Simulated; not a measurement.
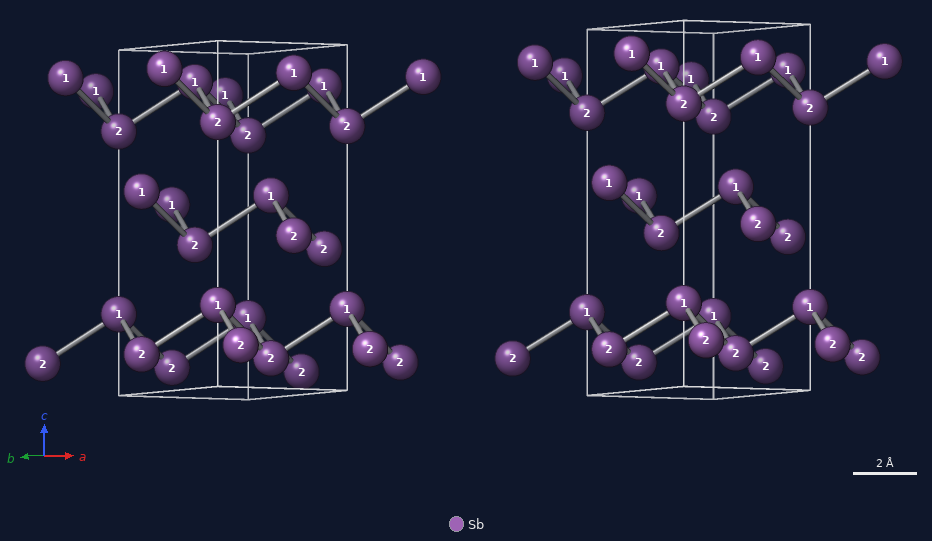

Two geometries of solid Sb (built on the A7 type), drawn at one scale. One is the start of a relaxation, the other its converged end. A ball-and-stick model of the conventional cell (3 times the calculation's cell), seen from a free direction. Lengths and directions refer to the drawn axes.

All numbers below come from an electronic-structure code, DFT PBEsol, scalar-relativistic, plane waves, PAW. Set-up: plane-wave cutoff 600 eV; k-point mesh 12 × 12 × 12; occupations gaussian; smearing width 0.05 eV; no spin polarisation; cell and atoms relaxed; force threshold 0.01 eV/Å; at most 60 steps.

**Which of the two is the end point?**

The left one is the relaxed one. After 4 accepted moves (5 points after the start) the energy has fallen by 46.2 meV per atom. The largest force component goes from 0.9 to 0.00018 eV/Å. Pressure: 2.93 GPa at the start and −0.05 GPa at the end. The SCF was repeated once at an unchanged geometry on a basis and grid sized afresh for the cell, which shifted the energy by less than 0.05 meV per atom at most. The largest moves relative to the cell, 0.089 Å, are those of Sb1 and Sb2. Sb1 goes along +c. The volume changes by −1.1 %, with a = b 4.222 → 4.320 Å (+2.3 %), c 11.742 → 11.090 Å (−5.6 %). Among the contacts that change: Sb1–Sb2 2.826 → 2.925 Å. The space group stays R-3m (No. 166). The run took roughly 90 core-seconds on a shared host.
